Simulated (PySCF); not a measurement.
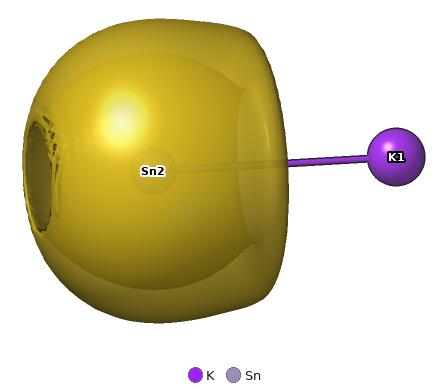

KSn (quartet). Isosurface of the electron localisation function at 0.75 (yellow), seen from one side. Only the valence region is drawn (cores and ρ < 0.01 e/Å³ removed).

Core potentials replace the inner electrons of Sn.

All numbers below come from PBE0/def2-SVPD, non-relativistic Hamiltonian with scalar-relativistic core potentials where named, at a bond length of 3.293 Å (PySCF).

```xyz
2

K     0.0000    0.0000   -2.4854
Sn    0.0000    0.0000    0.8076
```

### Identify the bonds, lone pairs and shells in this picture.

The ELF exceeds this value in one region wrapped around Sn (its valence shell).

Values along some short contacts:
K–Sn (3.29 Å): the ELF peaks at about 0.55 in the valence shell of Sn, 1.4 Å from its nucleus, and is about 0.30 at the midpoint.
